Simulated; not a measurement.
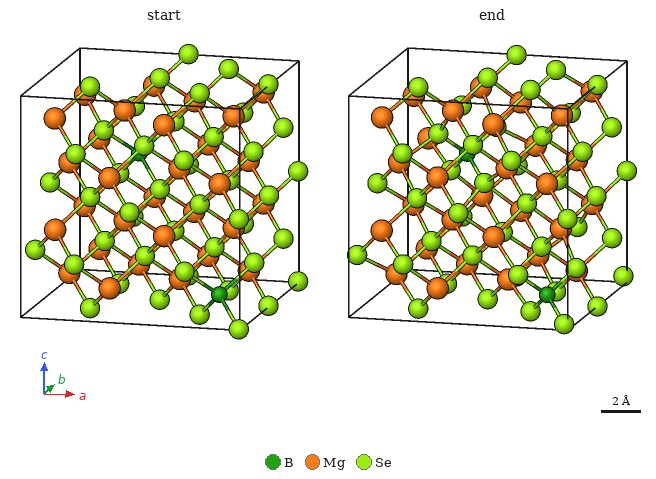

The structure of a defect cell of composition B₂Mg₃₀Se₃₂ before (left) and after (right) a relaxation, at one scale.

The picture is a ball-and-stick view of the cell of the calculation (origin shifted), seen slightly off an axis.

These are results of DFT, PBEsol, PAW, plane waves, not measurements. (plane-wave cutoff 420 eV; k-point mesh 1 × 1 × 1; mesh shifted by (0.25, 0.25, 0.25); no spin polarisation; atoms relaxed in a fixed cell; force threshold 0.03 eV/Å; at most 80 steps)

### Summarise the run.

The energy falls by 2.588 eV per cell of the calculation in 6 geometry steps. Largest force component: 0.84 eV/Å at the start, 0.0048 eV/Å at the end. The largest move is that of a Se atom, 0.46 Å along [−1 1 1]. By element the largest moves are Se 0.46 Å, Mg 0.12 Å, B 0.04 Å. The cell doesn't change. Near-neighbour distances that change, for instance: B–Se 2.644 → 2.152 Å, B–Se 2.610 → 2.153 Å, B–Se 2.568 → 2.143 Å, B–Se 2.557 → 2.153 Å. Among the angles between lasting bonds that change: Mg–Se–Mg 111.5° → 101.5°, Se–Mg–Se 108.2° → 117.5°, Se–Mg–Se 108.5° → 117.1°.

Run time: the PBEsol relaxation behind this (64 atoms in its input) needed 12 s of wall time on one NVIDIA GB300 GPU, with 8 threads of Arm Neoverse V2. The command was `dft run in.yaml --threads 8 --pin off --max-ram 118750MiB --runs-dir r --events-out ev --progress --plain --backend cuda --devices 0,`. The host was shared with other jobs. The program was a development build.
